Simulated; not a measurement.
# PbO (model cell, started as NiAs type), mode at q = (0.333, 0.333, 0) of 173.9i cm⁻¹, pattern of space group no. 176: energy from the parent against largest atomic shift, fitted and tested on a withheld row

System: PbO (model cell, started as NiAs type), mode at q = (0.333, 0.333, 0) of 173.9i cm⁻¹, pattern of space group no. 176, 6 Pb and 6 O in the cell. Cell as run: a = 6.138, b = 6.138, c = 6.426 Å, angles 90.0, 90.0, 60.0°, 12 atoms. From the study “PbO (model cell, started as NiAs type): following an unstable mode”.

Method: DFT PBEsol, scalar-relativistic, plane waves, PAW. Settings shared by all rows: cutoff 420 eV, Methfessel-Paxton occupations, smearing width 0.15 eV. Each path keeps the symmetry of its pattern, so a lower phase may lie along a pattern not tried. Spin-orbit coupling is left out, which can matter for the heavy elements here. The starting cell was built on a prototype and not taken from a measurement, so the phase need not exist.

Results; the value marked ? is withheld:

| largest atomic shift (Å) | energy from the parent (meV/atom) |
| --- | --- |
| 0 | 0.00 |
| 0.04 | -0.70 |
| 0.08 | -2.69 |
| 0.14 | -7.35 |
| 0.22 | -14.23 |
| 0.32 | -18.08 |
| 0.45 | ? |
| 0.6 | 63.31 |

Q: What energy from the parent should the row at largest atomic shift = 0.45 Å hold? Fit a suitable law to the other rows.

**Law.** Measured from the parent, where it is zero, the energy is expanded in even powers of the amplitude, as for a mode whose two signs are alike. In symbols, E = c2 u² + c4 u⁴ + c6 u⁶, with energy from the parent in meV/atom.

**Fit.** Least squares on 6 rows gives c2 = -418.464, c4 = 2648.87 and c6 = -2772.15.

| largest atomic shift (Å) | computed | fit | computed − fit |
| --- | --- | --- | --- |
| 0.04 | -0.70 | -0.663 | -0.037 |
| 0.08 | -2.69 | -2.570 | -0.120 |
| 0.14 | -7.35 | -7.205 | -0.145 |
| 0.22 | -14.23 | -14.363 | 0.133 |
| 0.32 | -18.08 | -18.052 | -0.028 |
| 0.6 | 63.31 | 63.309 | 0.001 |

The quadratic term is negative, so the parent is unstable along this mode; the fit's minimum lies at u = 0.304 Å, 18.2 meV/atom down.

**Prediction.** At largest atomic shift = 0.45 Å the law predicts 0.862 meV/atom. The computed value is -3.11 meV/atom, 3.972 below the prediction. The row lies between fitted rows, so this is an interpolation. The miss is 41 times the rms residual of the fit, 0.096.

So the prediction fails: the law follows the fitted rows but not this one.

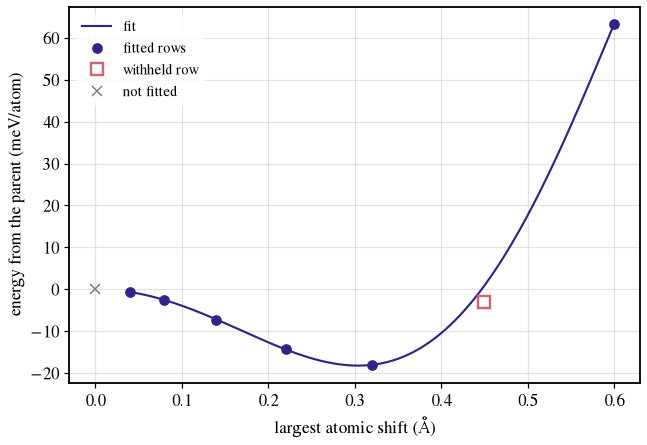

The rows, the fitted law and the withheld row.

Wall times in the study that this comes from, which may hold more runs than are used here (PBEsol, PbO, cutoff 420 eV), all on 4 threads of Arm Neoverse V1, shared host:

| run | atoms | k-mesh | q-mesh | runs | wall time |
| --- | --- | --- | --- | --- | --- |
| SCF | 4 | 6×6×4 | – | 1 | 1.2 s |
| cell relaxation | 4 | 6×6×4 | – | 1 | 4.9 s |
| cell relaxation | 4 | 12×12×6 | – | 3 | 8.2 to 47 s each |
| DFPT phonons | 4 | 12×12×6 | – | 1 | 52 s |
| DFPT phonons | 4 | 12×12×6 | 3×3×1 | 1 | 5.3 min |
| SCF | 4 | 12×12×6 | – | 8 | 1.8 to 4.2 s each |
| cell relaxation | 4 | 9×9×4 | – | 1 | 4.1 s |
| DFPT phonons and Raman tensors | 4 | 9×9×4 | – | 1 | 7.6 min |
| SCF | 12 | 6×6×6 | – | 8 | 6.7 to 9.1 s each |

[Hosts, paths, dates, database ids (printed as entryN), source tags and the programs' standing remarks are cut or masked in the printed files.]
